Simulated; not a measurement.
# Amorphous SiO₀.₄₉: density of states

Amorphous SiO₀.₄₉. The cell has 85 atoms. It was melted and quenched with a machine-learned potential, then relaxed with the functional used here. Computed with PBE (a plane-wave cutoff of 420 eV and the Γ point alone). The curves show what each element contributes.

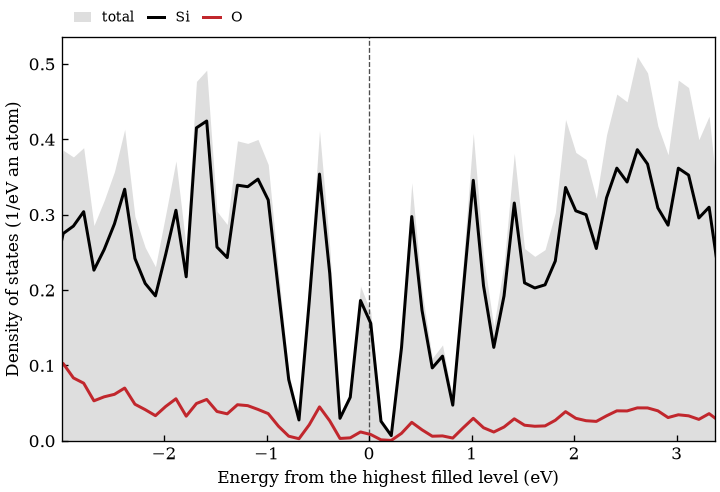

Filled and empty levels are 0.4 eV apart. Only the Γ point was run; other k-points may narrow this a little. The uppermost 1.5 eV of filled states are mostly Si p (about 80 %). In the first eV above the gap, Si p has the largest share (about 65 %). The coloured curves come from projections on atomic orbitals, which miss part of the empty states. Gaps from PBE are as a rule too small. Another cell of the same composition would give somewhat different levels, above all at the edges of the gap, where single levels can stand apart from the rest.

Measured cost: 9.4 s on 4 threads of Intel Xeon 6975P-C (Granite Rapids), shared host (SCF and DOS, PBE, Si57O28, 85 atoms, k-mesh 1×1×1, cutoff 420 eV).
